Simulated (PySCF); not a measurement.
**Single-point calculation of PHO**

System: PHO, multiplicity 27.
Method: RHF/6-311++g**, mp2 (PySCF 2.14.0).

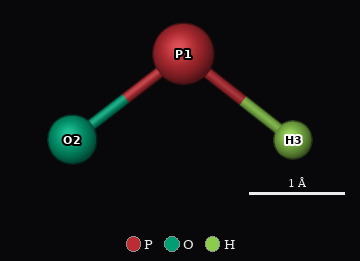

*The structure (ball-and-stick view, seen on its broad side; atoms are numbered from 1 in the order of the input).*

Bond lengths as drawn: H–P 1.47 Å and O–P 1.48 Å.

## The input
```python
from pyscf import gto, scf, mp

mol = gto.M(
    atom='P 0.3589 0 -0.328; O -0.7916 0 0.6004; H 1.5343 0 0.551',
    basis='6-311++g**',
    charge=0,
    spin=26,
    verbose=4,
)
mf = scf.RHF(mol)
mf.kernel()
mp.MP2(mf, frozen=6).kernel()
mf.dip_moment()
print('orbital energies (hartree):', mf.mo_energy[..., max(0, mol.nelec[1]-3):mol.nelec[0]+3].round(4))
```

Machine: 1 CPU thread, shared host.

Launched with:
```bash
OMP_NUM_THREADS=1 python input.py
```

## Output
```
AssertionError
```

## Outcome

- outcome: refused by the program

## Diagnosis

Some settings of this run were drawn to be unusual or wrong. The program refused the input.

The PySCF run behind this (3 atoms in its input) lasted 0.87 s of wall time on one thread of Arm Neoverse N1. The machine was shared with other jobs, which can slow a run.
